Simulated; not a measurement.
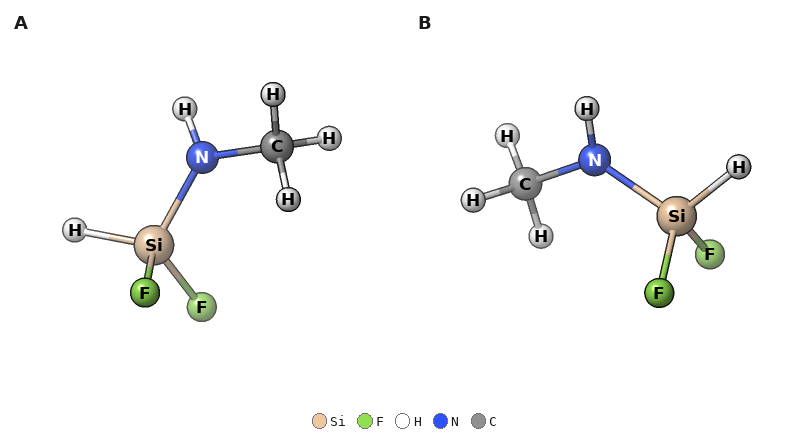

Depth is shown by fading: the farther an atom, the more it takes the colour of the background. The geometry was computed by an optimisation with PBE0-D4/def2-TZVP.

How are A and B related: the same structure turned, mirror images, conformers, diastereomers or constitutional isomers?

They are the same structure, CH5F2NSi, seen from two directions: a rotation takes one into the other. The geometry is chiral (C1), so its mirror image would differ.

Cost: the PBE0-D4/def2-TZVP run behind this (10 atoms in its input) took 3.2 min on 4 threads of Intel Xeon at 2.5 GHz. The host was shared with other jobs. The program was a development build.
